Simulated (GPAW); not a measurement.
# YRh: crystal density minus free atoms

YRh in the cubic space group Pm3̄m, with a = 3.436 Å. The map shows the electron density less that of free, spherical, neutral atoms set at the same places, in a plane through a Rh atom and its nearest Y neighbour. It comes from a density by PBE in GPAW (a 450 eV cutoff and 7 × 7 × 7 k-points). The cell and the atoms were relaxed with PBE first. Green marks more electrons than in the free atoms, pink fewer; grey discs hide the 0.65 Å about each nucleus in or near the plane. Values under −0.18 e/Å³, found near nuclei, share the last colour.

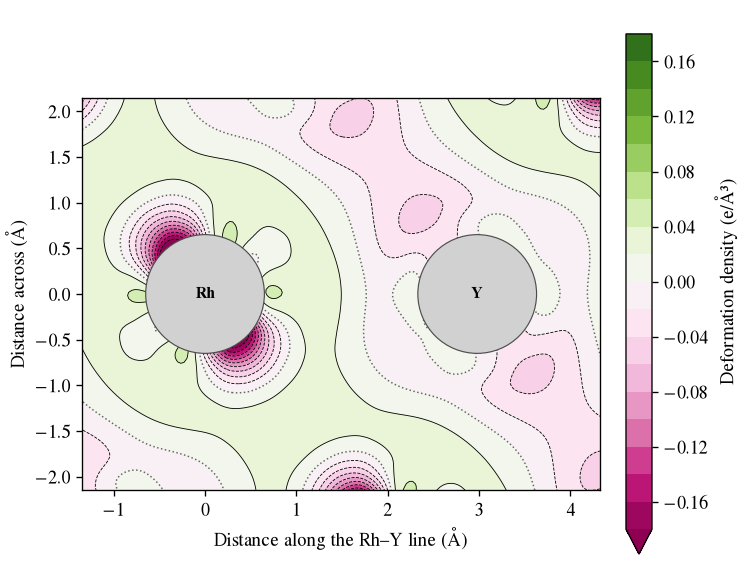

Rh and Y are 2.98 Å apart. Halfway between them the deformation density is 0.021 e/Å³. Counted over the region closer to an atom than to any other, the charges are Rh −0.19 e and Y +0.19 e (positive where electrons were lost). In the whole cell, more than half an ångström from the nuclei, the deformation density runs from −0.343 to 0.066 e/Å³. Whether YRh takes this structure at room conditions isn't tested here.

Values given without a source come from calculations.

Run time: 14 s on 1 thread of Intel Xeon at 2.80GHz (Skylake/Cascade Lake), shared host (GPAW, SCF and density, PBE, YRh, 2 atoms, k-mesh 7×7×7, cutoff 450 eV).
